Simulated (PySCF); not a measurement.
C6H12ClFSi

Input

```
{"job": {"kind": "nmr", "xc": "PBE0", "basis": "pcSseg-1"}, "charge": 0, "multiplicity": 1}
C      2.784827    -0.412760    -0.542079
C      1.440049    -0.402598     0.123252
C      0.842951    -1.761384     0.307798
C      0.856275     0.732346     0.509928
Si    -0.799151     0.997680     1.348856
C     -2.106809     1.303042    -0.045396
F     -1.769197     2.482347    -0.703788
C     -2.174155     0.215488    -1.102136
Cl    -2.760203    -1.281249    -0.361946
H      3.176990     0.592936    -0.667279
H      3.490924    -0.991807     0.052673
H      2.717750    -0.885734    -1.521564
H      1.486922    -2.366058     0.946129
H     -0.144754    -1.712357     0.753028
H      0.768367    -2.271264    -0.652539
H      1.401685     1.650632     0.315263
H     -0.768183     2.246815     2.113084
H     -1.297725    -0.095587     2.183646
H     -3.107152     1.479391     0.364910
H     -2.864018     0.479073    -1.906801
H     -1.184314     0.017990    -1.515513
```

Run with:

```sh
OMP_NUM_THREADS=1 python probes_run.py task.json out
```

Geometry: GFN2-xTB.

Theory: PySCF 2.14.0, PBE0/pcSseg-1, SCF density, gas phase, non-relativistic.

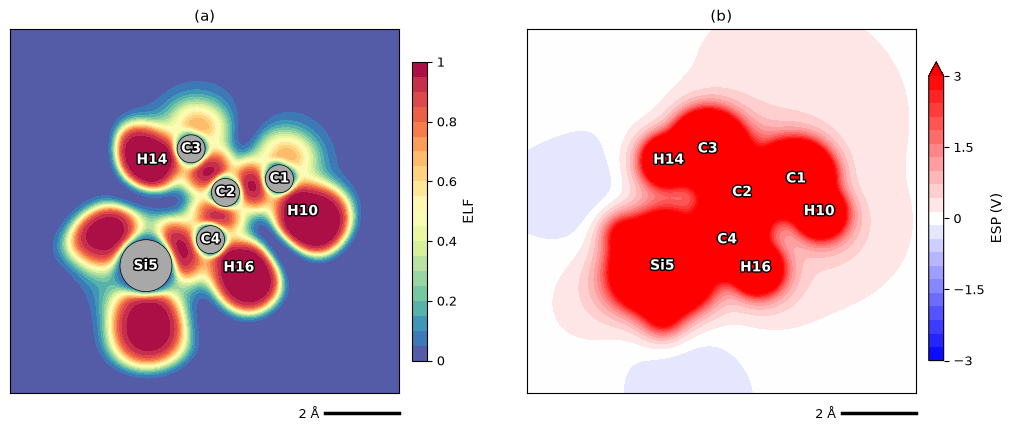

Figure 1. (a) electron localisation function; (b) electrostatic potential on the plane of atoms C1, C2 and C3. Grey discs cover the atomic cores in the ELF map.

Read the bonding off the picture.

Answer. The plane passes through C, Si and H nuclei. C–C (1.33 Å): the ELF peaks at about 0.90 between the atoms: a short, multiple covalent bond. C–Si (1.87 Å): the ELF peaks at about 0.95 between the atoms (a covalent bond). C–H (1.08 Å): the ELF climbs to about 1 towards the hydrogen, as it does in any bond to H (an ordinary covalent bond to hydrogen). C–C (1.50 Å): the ELF peaks at about 0.95 between the atoms; localised, covalent bonding. In this plane, outside the dense part of the molecule, the potential is most negative (−0.4 V) near H18, which lies off the plane.

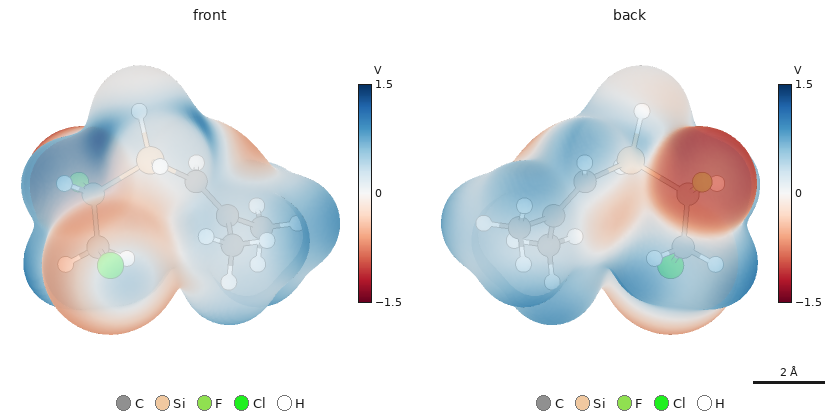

Figure 2. The molecular electrostatic potential painted on the density surface at 0.002 e/bohr³, seen from the front and from behind; red is negative and blue positive.

Which sites attract a positive test charge, and which a negative one?

Answer. A positive charge is drawn to the negative regions and a negative charge to the positive ones. The most negative region (about −1.0 V, or −23 kcal/mol for a unit charge) lies over F7, the most positive (about +1.0 V, or +23 kcal/mol for a unit charge) over Si5 and H20. Cl9 shows a σ-hole: about +0.3 V at the tip opposite its bond, against about −0.4 V, or −9 kcal/mol for a unit charge on its flanks.

How polar is the molecule by this calculation?

Answer. Its dipole moment is 1.73 D.

Time and hardware: the PBE0/pcSseg-1 NMR shielding run behind this (21 atoms in its input) needed 61 s of wall time on one thread of Arm Neoverse V2, with a peak memory of 1.1 GiB. The host was shared with other jobs.
